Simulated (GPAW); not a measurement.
# Ti2CS2 MXene monolayer: dipole along the normal against field, fitted and tested on a withheld row

System: Ti2CS2 MXene monolayer, 2 S, 2 Ti and 1 C in the cell. Cell as run: a = 3.197, b = 3.197, c = 19.525 Å, angles 90.0, 90.0, 120.0°, 5 atoms. From the study “Ti2CS2 MXene monolayer in an electric field”.

Method: GPAW, PAW setups; layer in a repeated cell with vacuum, relaxation of atoms and in-plane cell; induced dipole against applied field (GPAW 26.7.0). Settings shared by all rows: cutoff 500 eV. The runs had no spin polarisation, so a magnetic state, which thin layers of d-metal atoms can have, wasn't tested. The layer's cell and atoms come from the relaxation; spin-orbit coupling and temperature are left out.

Results; the value marked ? is withheld:

```tsv
field (V/Å)	dipole along the normal (e·Å)
-0.2	-0.0734
-0.1	-0.0367
-0.05	-0.0184
0	0.0003
0.05	0.0183
0.1	0.0367
0.2	0.0734
0.3	?
```

**Question.** Choose a law, fit it, and give the withheld dipole along the normal (field = 0.3 V/Å).

**Law.** In a weak field the induced dipole is proportional to the field, so the points should lie on a straight line whose intercept is the permanent dipole. In symbols, p = c0 + c1 F, with dipole along the normal in e·Å.

**Fit.** Least squares on 7 rows: the means are -3.9651e-18 for F and 2.8571e-5 for the value; the sums about the means are Sxx = 0.105 and Sxy = 0.038535. So c1 = Sxy/Sxx = 0.367 and c0 = 2.8571e-5 − c1 × (-3.9651e-18) = 2.8571e-5.

```tsv
field (V/Å)	computed	fit	computed − fit
-0.2	-0.0734	-0.07337	-0.00003
-0.1	-0.0367	-0.03667	-0.00003
-0.05	-0.0184	-0.01832	-0.00008
0	0.0003	0.00003	0.00027
0.05	0.0183	0.01838	-0.00008
0.1	0.0367	0.03673	-0.00003
0.2	0.0734	0.07343	-0.00003
```

The slope, 0.367 e Å²/V, is the response of the cell; times 14.40 eV Å it is a polarisability volume α of 5.28 Å³. Over the cell's area of 8.853 Å², 4πα/A = 7.5 Å, which in a slab model is d (1 − 1/ε).

**Prediction.** At field = 0.3 V/Å the law predicts 0.11013 e·Å. The computed value is 0.1101 e·Å, within one unit of its last digit of the prediction. The row lies beyond the fitted rows, so this is an extrapolation. The miss is of the size of the rounding of the printed values.

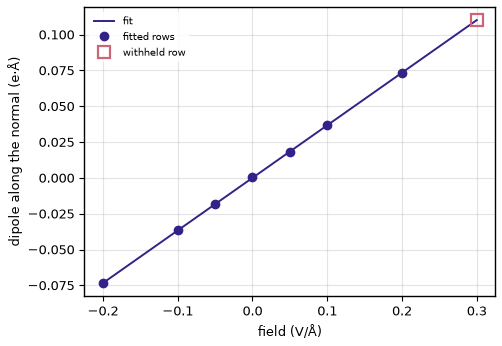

The rows, the fitted law and the withheld row.

Measured cost of this study's runs, whether or not they are used above (GPAW, whole script, PBE, Ti2CS2, 5 atoms, k-mesh 12×12, cutoff 500 eV): 8 runs, 2.1 to 9.1 min each, on 1 thread of Intel Xeon Platinum 8259CL at 2.50GHz (Skylake/Cascade Lake), shared host.

[Logs are printed without paths, hosts, clocks, repeated set-up lines and the standing remarks that a program may print on its own settings, such as how far it seeks lower states.]

[Hosts, paths, dates, database ids (printed as entryN), source tags and the programs' standing remarks are cut or masked in the printed files.]
